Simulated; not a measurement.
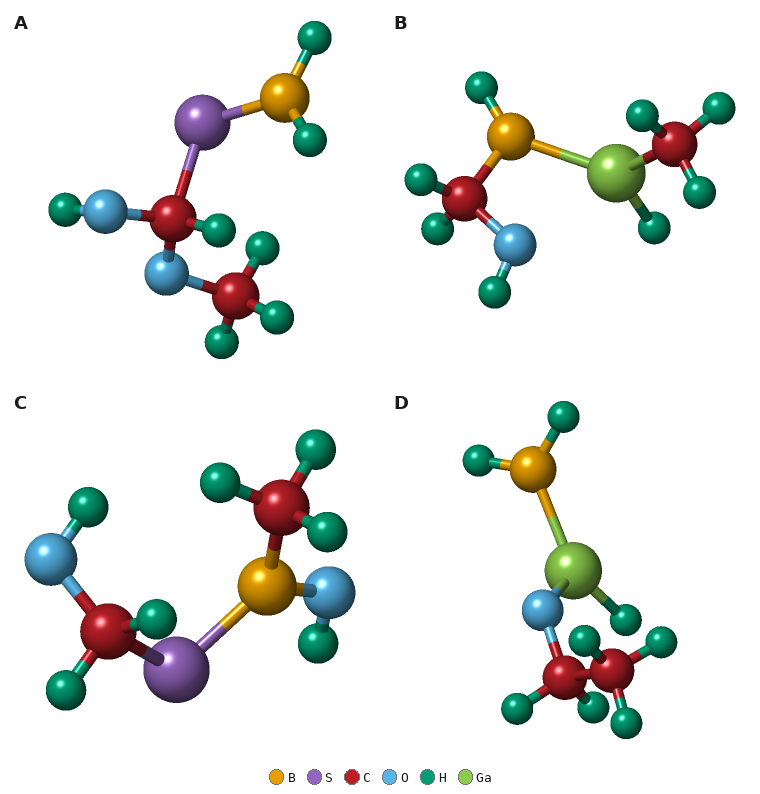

```sh
dft run in.yaml --threads 2 --pin off --events-out ev --progress --plain --max-ram 32768MiB --backend cuda --devices 0, --max-vram 18GiB
```

```yaml
crystal:
  periodic: [false, false, false]
  atoms:
    - {symbol: B, position_ang: [-0.103557, 2.806643, -1.682991]}
    - {symbol: Ga, position_ang: [0.321312, 0.802174, -1.343934]}
    - {symbol: O, position_ang: [-0.614974, 0.056646, -0.010712]}
    - {symbol: C, position_ang: [-0.453238, -1.275948, 0.406999]}
    - {symbol: C, position_ang: [0.199419, -1.343187, 1.770524]}
    - {symbol: H, position_ang: [0.510885, 3.680249, -1.143507]}
    - {symbol: H, position_ang: [-0.964460, 3.149264, -2.439976]}
    - {symbol: H, position_ang: [1.312660, -0.201067, -2.043718]}
    - {symbol: H, position_ang: [-1.445436, -1.743891, 0.450614]}
    - {symbol: H, position_ang: [0.140780, -1.855507, -0.315878]}
    - {symbol: H, position_ang: [-0.377558, -0.766291, 2.496446]}
    - {symbol: H, position_ang: [0.262372, -2.377473, 2.120035]}
    - {symbol: H, position_ang: [1.211805, -0.931603, 1.736108]}
basis:
  gaussian: {orbitals: "def2-QZVPP.json"}
correlation: {method: mp2}
```

### Which panel shows the molecule in this file?

D. The file holds C2H8BGaO, `[BH2][GaH][O]CC`.

Timing: 4 timed runs behind this (inputs of 13 atoms) needed 3.3 to 66 s of wall time each, on 2 threads of AMD EPYC 7R13, plus one NVIDIA H100 GPU for 2 of the runs. Of these: MP2/def2-QZVPP single point, 7 s on one NVIDIA H100 GPU, with 2 threads. The hosts and some GPUs were shared, so the times are rough. The program was a development build.
